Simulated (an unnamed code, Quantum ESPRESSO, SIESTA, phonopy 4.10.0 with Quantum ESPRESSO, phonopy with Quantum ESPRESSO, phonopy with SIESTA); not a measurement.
**K3HSe (Pm-3m): modes at Γ in several programs**

Aim: the zone-centre modes of K3HSe (Pm-3m) from the forces on displaced atoms, in more than one program.

Method: DFT LDA, plane waves, GBRV ultrasoft pseudopotentials (first level), in Quantum ESPRESSO 7.5.

The structure was built from a prototype and need not be the compound's stable phase.

**1. The starting structure**

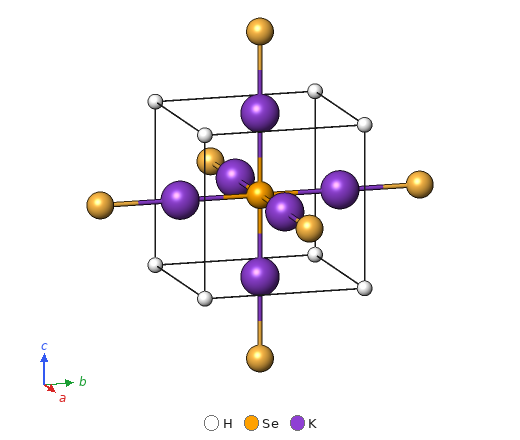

The starting structure, seen slightly off an axis (hydrogen white, selenium orange, potassium purple). Some periodic images of atoms are drawn too.

**2. A first look**

A cheap run with smearing and empty bands tells whether the crystal has a gap, which sets the smearing width and the k meshes later on.

This step: DFT LDA, scalar-relativistic, plane waves, PAW; PAW set soft_1 (unnamed code).

File input.yaml:

```yaml
crystal:
  lattice:
    - [6.384, 0.0, 0.0]
    - [0.0, 6.384, 0.0]
    - [0.0, 0.0, 6.384]
  atoms:
    - { symbol: H, position: [0.0, 0.0, 0.0] }
    - { symbol: Se, position: [0.5, 0.5, 0.5] }
    - { symbol: K, position: [0.5, 0.5, 0.0] }
    - { symbol: K, position: [0.5, 0.0, 0.5] }
    - { symbol: K, position: [0.0, 0.5, 0.5] }
kpoints:
  mp_grid: { grid: [4, 4, 4] }
hamiltonian:
  xc: lda
  pseudopotentials: { kind: paw, paw: { folder: soft_1 }, xc_functional: pbe }
scf:
  occupations: { method: gaussian, width: 0.1 }
output:
  forces: true
  stress: true
  eigenvalues: true
```

Command:

```
dft run input.yaml --threads 2 --pin off --max-ram 5120MiB --backend cpu --events-out ev --progress --plain --runs-dir out
```

Numbers of over 12 decimals in the logs are rounded to 6 here.

Output:

```text
Engine: dft, x86_64-unknown-linux-gnu
Pseudopotentials: kind: paw
Pseudopotential: H, paw, valence charge 1, recommended cutoff 420 eV (normal), soft_1/H.paw
Pseudopotential: Se, paw, valence charge 16, recommended cutoff 420 eV (normal), soft_1/Se.paw
Pseudopotential: K, paw, valence charge 9, recommended cutoff 420 eV (normal), soft_1/K.paw
Functional definition: SPW92
  exchange = slater_x
  correlation = pw_c
Crystal: 5 atoms, lattice volume = 260.183 Å³
Basis set: ecut = 420 eV, 5041 PW (Γ)
Bands: 27, of which v1, the nominal top of the filled ones, is band 22 counted from 1 (21 counted from 0)
Symmetry: 48 space group operations
Space group: Pm-3m (ITA 221), of the structure as read, at distance tolerance 6.4e-5 Å
k-points: 10 of 64
Non-local potential: H, projectors of the file, l = 0: 2, l = 1: 1
Non-local potential: Se, projectors of the file, l = 0: 2, l = 1: 2, l = 2: 3, l = 3: 1
[...]
Σ components = -9889.612695   (vs F -9889.612695, Δ=0.00e0)
--- Forces (eV/Å), atoms counted from 1 ---
  atom   1  H     -0.00000000    -0.00000000     0.00000000
  atom   2  Se    -0.00000000     0.00000000    -0.00000000
  atom   3  K      0.00000000    -0.00000000     0.00000000
  atom   4  K     -0.00000000    -0.00000000     0.00000000
  atom   5  K      0.00000000     0.00000000     0.00000000
  max |Σ_I F_I| component: 3.02e-29 eV/Å
--- Stress (GPa, compression-positive) ---
       -1.504067       0.000000       0.000000
       -0.000000      -1.504067       0.000000
        0.000000       0.000000      -1.504067
  P = ⅓ Tr σ = -1.5041 GPa (-15.041 kbar)
--- Band table (eV; the first three rows and the last of 10) ---
  k-point 0: bands = [... 18 lower, -0.3492, -0.3492, -0.3492, -0.1849, 2.4505, 3.6665, 3.6665, 4.4439]
  k-point 1: bands = [... 18 lower, -0.7405, -0.3669, -0.3669, 0.0749, 2.2652, 3.5000, 3.9432, 4.2191]
  k-point 2: bands = [... 18 lower, -1.0060, -0.3844, -0.3844, 0.2782, 1.9371, 3.5871, 4.0976, 4.0976]
  k-point 9: bands = [... 18 lower, -0.9830, -0.9830, -0.9830, 0.3429, 3.2478, 3.2478, 3.2478, 4.3261]
[key lines of the parts left out:]
SCF converged after 9 iterations
Free energy (F): -9889.612695 eV
Fermi energy:    1.136615 eV
```

The job ended after 3 s (2 threads of Intel Xeon at 2.60GHz (Ice Lake), shared host; peak memory 0.5 GiB).

Numbers from this step:

```
pressure          : -1.504 GPa
gap on the k-mesh : 1.594 eV
volume per atom   : 52.04 Å³
```

A gap of 1.6 eV opens on this mesh, so the crystal is taken as an insulator; the start stands at -1.5 GPa.

**3. The level's own cell, Quantum ESPRESSO LDA**

A level has its own equilibrium cell, which is sought here; levels that aren't relaxed below take the first one's cell. Plane waves with GBRV ultrasoft potentials: the basis doesn't move with the atoms and converges with the cutoff.

This step: DFT LDA, plane waves, GBRV ultrasoft pseudopotentials (Quantum ESPRESSO 7.5).

File relax.py:

```python
import os
import numpy as np
from ase.io import read, write
from ase.calculators.espresso import Espresso, EspressoProfile
from ase.constraints import FixSymmetry
from ase.optimize import BFGS
from ase.filters import FrechetCellFilter

def calculator(label):
    return Espresso(profile=EspressoProfile(command='mpirun -n 2 pw.x -nk 2', pseudo_dir=os.path.abspath('pseudo')), directory=label,
                    pseudopotentials={'H': 'H.upf', 'Se': 'Se.upf', 'K': 'K.upf'}, kpts=(4, 4, 4),
                    input_data=dict(ecutwfc=54.0, ecutrho=324.0, occupations='smearing', smearing='gaussian', degauss=0.002, conv_thr=1e-10,
                                    mixing_beta=0.7, electron_maxstep=200, tprnfor=True, tstress=True))

atoms = read('POSCAR')
atoms.set_constraint(FixSymmetry(atoms, symprec=1e-3))
atoms.calc = calculator('relax')
opt = BFGS(FrechetCellFilter(atoms), trajectory='relax.traj')
if not opt.run(fmax=0.002, steps=80):
    raise RuntimeError('relaxation not converged')
print('cell', atoms.cell.cellpar().round(4), 'volume per atom', round(atoms.get_volume() / len(atoms), 4))
```

File POSCAR:

```
H  Se K 
 1.0000000000000000
     6.3840000000000003    0.0000000000000000    0.0000000000000000
     0.0000000000000000    6.3840000000000003    0.0000000000000000
     0.0000000000000000    0.0000000000000000    6.3840000000000003
 H   Se  K  
   1   1   3
Direct
  0.0000000000000000  0.0000000000000000  0.0000000000000000
  0.5000000000000000  0.5000000000000000  0.5000000000000000
  0.5000000000000000  0.5000000000000000  0.0000000000000000
  0.5000000000000000  0.0000000000000000  0.5000000000000000
  0.0000000000000000  0.5000000000000000  0.5000000000000000
```

Command:

```
python relax.py
```

Output:

```text
[clock times left out]
Step          Energy          fmax
BFGS:    0    -2930.299091        0.493927
BFGS:    1    -2930.309373        0.484418
BFGS:    2    -2930.507269        0.169797
BFGS:    3    -2930.527009        0.043228
BFGS:    4    -2930.528749        0.002605
BFGS:    5    -2930.528714        0.000040
cell [ 6.019  6.019  6.019 90.    90.    90.   ] volume per atom 43.6126
```

The steps of the relaxation:

```
step  energy less that of the first step (eV)  volume (Å³)
   1                                   0.0000       260.18
   2                                  -0.0103       259.08
   3                                  -0.2082       229.79
   4                                  -0.2279       215.38
   5                                  -0.2297       218.23
   6                                  -0.2296       218.06
```

```
conventional cell, symmetrised  before  after   change
                         a (Å)   6.384  6.019   -5.7 %
                         b (Å)   6.384  6.019   -5.7 %
                         c (Å)   6.384  6.019   -5.7 %
              volume (Å³/atom)   52.04  43.61  -16.2 %
```

The relaxed structure:

```
CELL_PARAMETERS angstrom
6.01904 0.00000 0.00000
0.00000 6.01904 0.00000
0.00000 0.00000 6.01904
ATOMIC_POSITIONS crystal
H 0.00000 0.00000 0.00000
Se 0.50000 0.50000 0.50000
K 0.50000 0.50000 0.00000
K 0.50000 0.00000 0.50000
K 0.00000 0.50000 0.50000
```

Worked out from the results:

```yaml
volume_per_atom: 43.61 Å³
```

The cutoff is raised for this step, since the stress converges more slowly than the forces and a low one would shrink the cell.

**4. Forces on displaced atoms, Quantum ESPRESSO LDA (own cell)**

At the zone centre all cells move alike, so single atoms of the unit cell are moved, by 0.01 Å along the few directions that symmetry leaves unlike.

File forces.py:

```python
import os
import numpy as np
from ase.io import read, write
from ase.calculators.espresso import Espresso, EspressoProfile
from glob import glob

def calculator(label):
    return Espresso(profile=EspressoProfile(command='mpirun -n 2 pw.x -nk 2', pseudo_dir=os.path.abspath('pseudo')), directory=label,
                    pseudopotentials={'H': 'H.upf', 'Se': 'Se.upf', 'K': 'K.upf'}, kpts=(4, 4, 4),
                    input_data=dict(ecutwfc=40.0, ecutrho=240.0, occupations='smearing', smearing='gaussian', degauss=0.002, conv_thr=1e-10,
                                    mixing_beta=0.7, electron_maxstep=200, tprnfor=True, tstress=False))

forces = []
for name in sorted(glob('POSCAR-*')):
    atoms = read(name, format='vasp')
    atoms.calc = calculator(name.replace('POSCAR', 'disp'))
    forces.append(atoms.get_forces())
    print(name, 'energy', round(atoms.get_potential_energy(), 6), 'eV  largest force', round(float(abs(forces[-1]).max()), 5), 'eV/A', flush=True)
np.save('forces.npy', np.array(forces))
```

File POSCAR:

```
H  Se K 
 1.0000000000000000
     6.0190403999999980    0.0000000000000000    0.0000000000000000
     0.0000000000000000    6.0190403999999980    0.0000000000000000
     0.0000000000000000    0.0000000000000000    6.0190403999999980
 H   Se  K  
   1   1   3
Direct
  0.0000000000000000  0.0000000000000000  0.0000000000000000
  0.5000000000000000  0.5000000000000000  0.5000000000000000
  0.5000000000000000  0.5000000000000000  0.0000000000000000
  0.5000000000000000  0.0000000000000000  0.5000000000000000
  0.0000000000000000  0.5000000000000000  0.5000000000000000
```

File displace.py:

```python
import phonopy
from phonopy.interface.calculator import read_crystal_structure, write_supercells_with_displacements

cell, info = read_crystal_structure('POSCAR', interface_mode='vasp')
ph = phonopy.Phonopy(cell, supercell_matrix=[1, 1, 1], primitive_matrix='P')
ph.generate_displacements(distance=0.01)
write_supercells_with_displacements('vasp', ph.supercell, ph.supercells_with_displacements)
ph.save('phonopy_disp.yaml')
print(len(ph.supercells_with_displacements), 'displaced supercells of', len(ph.supercell), 'atoms')
```

Command:

```
python displace.py
python forces.py
```

Output:

```text
POSCAR-001 energy -2930.433347 eV  largest force 0.00338 eV/A
POSCAR-002 energy -2930.433094 eV  largest force 0.04039 eV/A
POSCAR-003 energy -2930.433201 eV  largest force 0.03377 eV/A
```

The largest force components lie between 0.0034 and 0.040 eV/Å; forces this small want a tight SCF. The forces are taken at 40 Ry, well under the cutoff of the relaxation, so they carry a larger basis error.

**5. Force constants by phonopy, Quantum ESPRESSO LDA (own cell)**

Forces over shifts give the constants, symmetry fills in the rest, and the drift of the forces is removed so that the acoustic modes vanish at Γ.

File phonons.py:

```python
import numpy as np
import phonopy

ph = phonopy.load('phonopy_disp.yaml', produce_fc=False, is_nac=False)
f = np.load('forces.npy')
ph.forces = f - f.mean(axis=1, keepdims=True)
ph.produce_force_constants()
ph.symmetrize_force_constants()
ph.run_qpoints([[0, 0, 0]])
print('THz', np.round(ph.qpoints.frequencies[0], 3))
ph.set_irreps([0, 0, 0], degeneracy_tolerance=0.05)
ph.show_irreps()
```

Command:

```
python phonons.py
```

Output:

```text
THz [-7.733 -7.733 -7.733 -1.057 -1.057 -1.057 -0.     0.     0.     3.046
  3.046  3.046  6.362  6.362  6.362]

-------------------------------
  Irreducible representations
-------------------------------
q-point: [0. 0. 0.]
Point group: m-3m
Point group at q-point: m-3m

Original rotation matrices:

     1         2         3         4         5         6
 --------  --------  --------  --------  --------  --------
  1  0  0  -1  0  0   0 -1  0   0  1  0  -1  0  0   1  0  0
  0  1  0   0 -1  0   1  0  0  -1  0  0   0 -1  0   0  1  0
  0  0  1   0  0 -1   0  0  1   0  0 -1   0  0  1   0  0 -1

     7         8         9        10        11        12
 --------  --------  --------  --------  --------  --------
  0  1  0   0 -1  0   1  0  0  -1  0  0   0 -1  0   0  1  0
 -1  0  0   1  0  0   0 -1  0   0  1  0  -1  0  0   1  0  0
  0  0  1   0  0 -1   0  0 -1   0  0  1   0  0 -1   0  0  1

    13        14        15        16        17        18
 --------  --------  --------  --------  --------  --------
 -1  0  0   1  0  0   0  1  0   0 -1  0   0  0  1   0  0 -1
  0  1  0   0 -1  0   1  0  0  -1  0  0   1  0  0  -1  0  0
  0  0 -1   0  0  1   0  0 -1   0  0  1   0  1  0   0 -1  0

    19        20        21        22        23        24
 --------  --------  --------  --------  --------  --------
  0  0  1   0  0 -1   0  0  1   0  0 -1   0  0  1   0  0 -1
  0 -1  0   0  1  0  -1  0  0   1  0  0   0  1  0   0 -1  0
  1  0  0  -1  0  0   0 -1  0   0  1  0  -1  0  0   1  0  0

    25        26        27        28        29        30
 --------  --------  --------  --------  --------  --------
  0  0 -1   0  0  1   0  0 -1   0  0  1   0  0 -1   0  0  1
  1  0  0  -1  0  0   0 -1  0   0  1  0  -1  0  0   1  0  0
  0 -1  0   0  1  0  -1  0  0   1  0  0   0  1  0   0 -1  0

    31        32        33        34        35        36
 --------  --------  --------  --------  --------  --------
  0  0 -1   0  0  1   0  1  0   0 -1  0   1  0  0  -1  0  0
[...]
37        38        39        40        41        42
 --------  --------  --------  --------  --------  --------
[...]
43        44        45        46        47        48
 --------  --------  --------  --------  --------  --------
[...]
Transformation matrix:

 1.000  0.000  0.000
 0.000  1.000  0.000
 0.000  0.000  1.000

Rotation matrices after transformation matrix:

     E         i        C4        S4       C4^2       sgh
 --------  --------  --------  --------  --------  --------
[...]
C4        S4       C4^2       sgh       C2        sgd
 --------  --------  --------  --------  --------  --------
[...]
C4^2       sgh       C2        sgd       C3        S6
 --------  --------  --------  --------  --------  --------
[...]
C2        sgd       C3        S6        C4        S4
 --------  --------  --------  --------  --------  --------
[...]
C3        S6        C2        sgd       C3        S6
 --------  --------  --------  --------  --------  --------
[...]
C4        S4        C3        S6        C4        S4
 --------  --------  --------  --------  --------  --------
[...]
0  1  0   0 -1  0   0  0  1   0  0 -1   0  0  1   0  0 -1
  1  0  0  -1  0  0   1  0  0  -1  0  0   0 -1  0   0  1  0

    C3        S6        C2        sgd       C3        S6
 --------  --------  --------  --------  --------  --------
  0 -1  0   0  1  0  -1  0  0   1  0  0   0 -1  0   0  1  0
  0  0  1   0  0 -1   0  0  1   0  0 -1   0  0 -1   0  0  1
 -1  0  0   1  0  0   0  1  0   0 -1  0   1  0  0  -1  0  0

    C2        sgd       C3        S6        C4        S4
 --------  --------  --------  --------  --------  --------
 -1  0  0   1  0  0   0  1  0   0 -1  0   1  0  0  -1  0  0
  0  0 -1   0  0  1   0  0 -1   0  0  1   0  0 -1   0  0  1
  0 -1  0   0  1  0  -1  0  0   1  0  0   0  1  0   0 -1  0

Character table:

  1 (  -7.733): T1u
    ( 3,   0.0) ( 3, 180.0) ( 1,   0.0) ( 1, 180.0) ( 1, 180.0) ( 1,   0.0)
    ( 1,   0.0) ( 1, 180.0) ( 1, 180.0) ( 1,   0.0) ( 1, 180.0) ( 1,   0.0)
    ( 1, 180.0) ( 1,   0.0) ( 1, 180.0) ( 1,   0.0) ( 0,   0.0) ( 0,   0.0)
    ( 1, 180.0) ( 1,   0.0) ( 0,   0.0) ( 0,   0.0) ( 1,   0.0) ( 1, 180.0)
    ( 0,   0.0) ( 0,   0.0) ( 1, 180.0) ( 1,   0.0) ( 0,   0.0) ( 0,   0.0)
    ( 1,   0.0) ( 1, 180.0) ( 0,   0.0) ( 0,   0.0) ( 1,   0.0) ( 1, 180.0)
    ( 0,   0.0) ( 0,   0.0) ( 1, 180.0) ( 1,   0.0) ( 0,   0.0) ( 0,   0.0)
    ( 1, 180.0) ( 1,   0.0) ( 0,   0.0) ( 0,   0.0) ( 1,   0.0) ( 1, 180.0)

  4 (  -1.057): T2u
    ( 3,   0.0) ( 3, 180.0) ( 1, 180.0) ( 1,   0.0) ( 1, 180.0) ( 1,   0.0)
    ( 1, 180.0) ( 1,   0.0) ( 1, 180.0) ( 1,   0.0) ( 1,   0.0) ( 1, 180.0)
    ( 1, 180.0) ( 1,   0.0) ( 1,   0.0) ( 1, 180.0) ( 0,   0.0) ( 0,   0.0)
    ( 1,   0.0) ( 1, 180.0) ( 0,   0.0) ( 0,   0.0) ( 1, 180.0) ( 1,   0.0)
    ( 0,   0.0) ( 0,   0.0) ( 1,   0.0) ( 1, 180.0) ( 0,   0.0) ( 0,   0.0)
    ( 1, 180.0) ( 1,   0.0) ( 0,   0.0) ( 0,   0.0) ( 1, 180.0) ( 1,   0.0)
    ( 0,   0.0) ( 0,   0.0) ( 1,   0.0) ( 1, 180.0) ( 0,   0.0) ( 0,   0.0)
    ( 1,   0.0) ( 1, 180.0) ( 0,   0.0) ( 0,   0.0) ( 1, 180.0) ( 1,   0.0)

  7 (  -0.000): T1u
[...]
10 (   3.046): T1u
[...]
13 (   6.362): T1u
    ( 3,   0.0) ( 3, 180.0) ( 1,   0.0) ( 1, 180.0) ( 1, 180.0) ( 1,   0.0)
    ( 1,   0.0) ( 1, 180.0) ( 1, 180.0) ( 1,   0.0) ( 1, 180.0) ( 1,   0.0)
    ( 1, 180.0) ( 1,   0.0) ( 1, 180.0) ( 1,   0.0) ( 0,   0.0) ( 0,   0.0)
    ( 1, 180.0) ( 1,   0.0) ( 0,   0.0) ( 0,   0.0) ( 1,   0.0) ( 1, 180.0)
    ( 0,   0.0) ( 0,   0.0) ( 1, 180.0) ( 1,   0.0) ( 0,   0.0) ( 0,   0.0)
    ( 1,   0.0) ( 1, 180.0) ( 0,   0.0) ( 0,   0.0) ( 1,   0.0) ( 1, 180.0)
    ( 0,   0.0) ( 0,   0.0) ( 1, 180.0) ( 1,   0.0) ( 0,   0.0) ( 0,   0.0)
    ( 1, 180.0) ( 1,   0.0) ( 0,   0.0) ( 0,   0.0) ( 1,   0.0) ( 1, 180.0)
```

Worked out from the results:

```
highest optical zone-centre mode (no LO-TO term) : 212.2 cm⁻¹
lowest optical zone-centre mode                  : -257.9 cm⁻¹
```

No LO-TO term; unit eigenvectors of the mass-weighted matrix. The modes at Γ (shares of kinetic energy by element, %) (negative means imaginary):

```
mode  frequency (cm⁻¹)  symmetry  H %  Se %  K %
   1            -257.9       T1u   90     1    9
   2            -257.9       T1u   90     1    9
   3            -257.9       T1u   90     1    9
   4             -35.3       T2u    0     0  100
   5             -35.3       T2u    0     0  100
   6             -35.3       T2u    0     0  100
   7               0.0       T1u    1    40   59
   8               0.0       T1u    1    40   59
   9               0.0       T1u    1    40   59
  10             101.6       T1u   10    33   57
  11             101.6       T1u   10    33   57
  12             101.6       T1u   10    33   57
  13             212.2       T1u    0    25   74
  14             212.2       T1u    0    25   74
  15             212.2       T1u    0    25   74
```

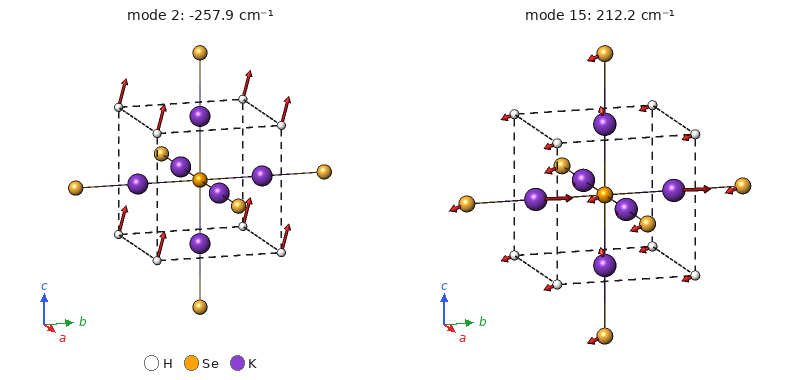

Displacement patterns of modes 2 and 15 at Γ; arrows are exaggerated. Some periodic images of atoms are drawn too.

The lowest optical mode at Γ is imaginary, 258i cm⁻¹.

**6. Forces on displaced atoms, SIESTA LDA DZP**

Strictly confined atomic orbitals (DZP) keep the basis small; forces then carry an error of the basis and a ripple from the real-space grid.

This step: DFT LDA, numerical atomic orbitals (DZP), PseudoDojo norm-conserving pseudopotentials converted to PSML (SIESTA 5.4.2).

File forces.py:

```python
import os
import numpy as np
from ase.io import read, write
from ase.units import Rydberg
from ase.calculators.siesta import Siesta
from ase.calculators.siesta.parameters import Species
from glob import glob

def calculator(label):
    return Siesta(label='siesta', directory=label, command='mpirun -n 2 siesta < PREFIX.fdf > PREFIX.out', xc='PW92', basis_set='DZP',
                  energy_shift=0.005 * Rydberg, mesh_cutoff=800 * Rydberg, spin='non-polarized', pseudo_path=os.path.abspath('pseudo'), symlink_pseudos=True,
                  species=[Species(symbol=e, basis_set='DZP', pseudopotential=e + '.psml') for e in ['H', 'Se', 'K']],
                  fdf_arguments={'kgrid.MonkhorstPack': ['4 0 0 0.0', '0 4 0 0.0', '0 0 4 0.0'], 'SCF.DM.Tolerance': 1e-6, 'MaxSCFIterations': 200, 'SCF.MustConverge': True,
                                 'ElectronicTemperature': '0.01 eV', 'SCF.Mixer.Weight': 0.2, 'SCF.Mixer.History': 8, 'Diag.ParallelOverK': True,
                                 'Grid.CellSampling': ['0.5 0.5 0.0', '0.5 0.0 0.5', '0.0 0.5 0.5']})

forces = []
for name in sorted(glob('POSCAR-*')):
    atoms = read(name, format='vasp')
    atoms.calc = calculator(name.replace('POSCAR', 'disp'))
    forces.append(atoms.get_forces())
    print(name, 'energy', round(atoms.get_potential_energy(), 6), 'eV  largest force', round(float(abs(forces[-1]).max()), 5), 'eV/A', flush=True)
np.save('forces.npy', np.array(forces))
```

POSCAR is that of step 4.

displace.py is that of step 4.

Command:

```
python displace.py
python forces.py
```

Output:

```text
POSCAR-001 energy -5755.349368 eV  largest force 0.00357 eV/A
POSCAR-002 energy -5755.349072 eV  largest force 0.05717 eV/A
POSCAR-003 energy -5755.349207 eV  largest force 0.04616 eV/A
```

Worked out from the results:

```
net force left over, by displaced cell : 0, 1.00e-4, 3.00e-5 eV/Å
```

The largest force components lie between 0.0036 and 0.057 eV/Å; forces this small want a tight SCF.

[end of part 1 of 2]

[Host names and launcher messages were left out of these logs when they were recorded.]

[Logs are printed without paths, hosts, clocks, repeated set-up lines and the standing remarks that a program may print on its own settings, such as how far it seeks lower states.]

[Hosts, paths, dates, database ids (printed as entryN), source tags and the programs' standing remarks are cut or masked in the printed files.]
